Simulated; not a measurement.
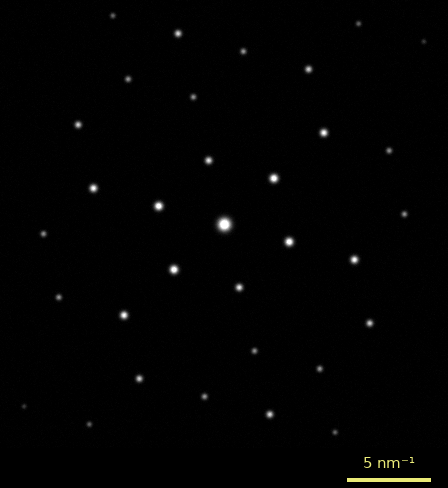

Kinematic zone-axis pattern, calculated for 100 keV electrons with B = 0.5 Å².

It belongs to Ti, space group P6_3/mmc (No. 194), a = 2.934 Å, c = 9.388 Å (hexagonal axes). Structure: the input geometry of an electronic-structure calculation (not necessarily at equilibrium); the starting structure was generated, so it need not be a known form of this composition.

Q: Determine the zone axis from the geometry of the pattern.

A: The spots form a centred rectangular net whose two shortest vectors correspond to d = 2.54 Å and 2.45 Å, 61.1° apart. They index as 0 1 0 and 1 0 -1, so the zone axis is ±[101] (or an equivalent direction of <101>). The zone [001] gives nearly the same net, so geometry alone does not settle it; this pattern was computed for [101].

Q: Which reflections of this zone are missing, and why?

A: A glide plane extinguishes reflections such as 1 -2 -1, 1 1 -1; reflections such as 3 -3 -3, 3 0 -3 are allowed by the space group but vanish because the atoms sit on special positions; reflections such as 2 -1 -2 are allowed by the space group alone, but for these atoms absent or too weak to see. In a thicker crystal double diffraction can put intensity into those places emptied by glide planes or screw axes that lie on the net of the visible spots, but never into those emptied by centring.

Q: List the strongest reflections.

A: Strongest reflections with d > 0.80 Å, one of each family (|F|² from tabulated Gaussian fits of the electron scattering factors, times a small damping for the curvature of the Ewald sphere):

```csv
hkl,d (Å),I (strongest = 100)
1 0 -1,2.453,100
2 0 -2,1.226,57
0 1 0,2.541,36
0 3 0,0.847,28
2 1 -2,0.941,23
1 2 -1,0.955,8
```

Timing: the calculation behind this (4 atoms in its input) took 11 s (wall time) on one thread of Intel Xeon Platinum 8259CL (Skylake/Cascade Lake). The command was `dft run input.yaml --threads 1 --pin off --max-ram 3584MiB --backend cpu --events-out ev --progress --plain --runs-dir out`. The host was shared, and the program was a development build.
